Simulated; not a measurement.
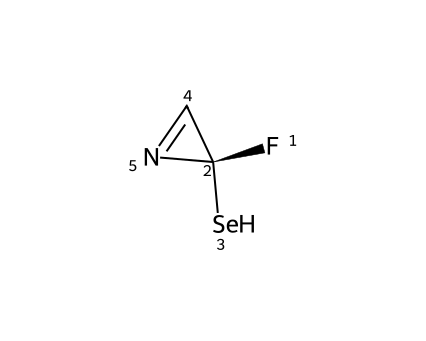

A structural formula, with wedges where it has stereocentres; small numbers name the atoms. The configuration is that of a computed structure (PBE-D4/def2-SVP).

### Assign CIP descriptors.

C2: S.

Timing: a run of the calculation behind this (7 atoms in its input) took 8 s of wall time on 4 threads of Arm Neoverse V1. The host was shared, and the program was a development build.
